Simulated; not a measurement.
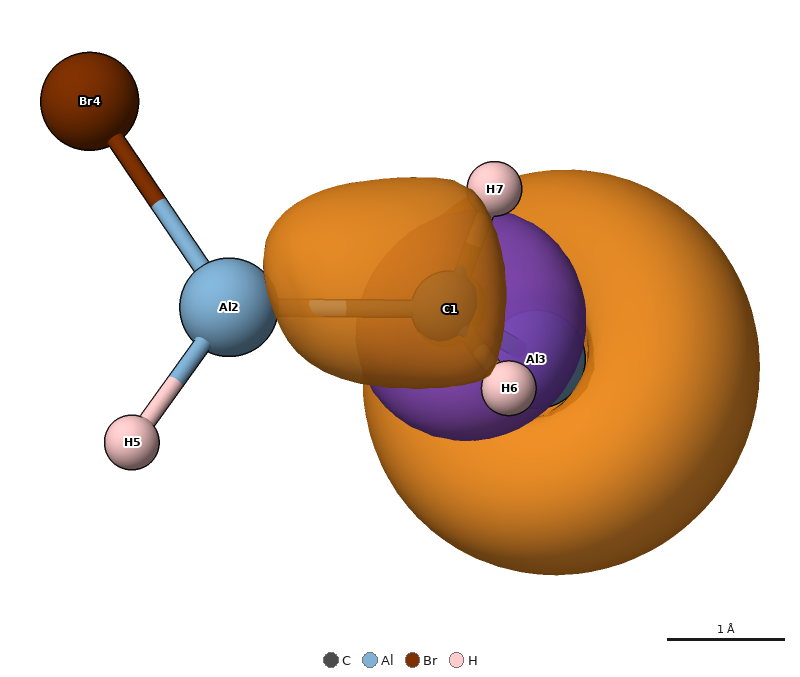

CH3Al2Br (SMILES [Al][CH2][AlH][Br]). The HOMO at ±0.1 Å⁻³ᐟ² (orange and purple are the two phases), seen at an oblique angle.

Geometry: PBE0-D3(BJ)/def2-SVP.

Computed with an electronic-structure code, isolated molecule in a Gaussian basis; Kohn-Sham density functional theory, functional PBE0.

```yaml
atoms:
  - { symbol: C, position_ang: [-1.1133, 0.9607, -1.0579] }
  - { symbol: Al, position_ang: [-2.1065, 1.3721, -2.6483] }
  - { symbol: Al, position_ang: [0.2117, 2.2339, -0.2827] }
  - { symbol: Br, position_ang: [-3.8098, 2.8667, -2.4604] }
  - { symbol: H, position_ang: [-1.7817, 0.8578, -4.1093] }
  - { symbol: H, position_ang: [-0.5814, -0.0043, -1.1846] }
  - { symbol: H, position_ang: [-1.8366, 0.8545, -0.2211] }
```

**What is the character of this orbital?**

Its weight (Hirshfeld) is mainly on Al3 (about 70 %) and C1 (about 20 %). Its energy is −5.97 eV.

Timing: the run behind this (7 atoms in its input) took 8.4 s of wall time on one thread of Intel Xeon 6975P-C (Granite Rapids). The host was shared, and the program was a development build.
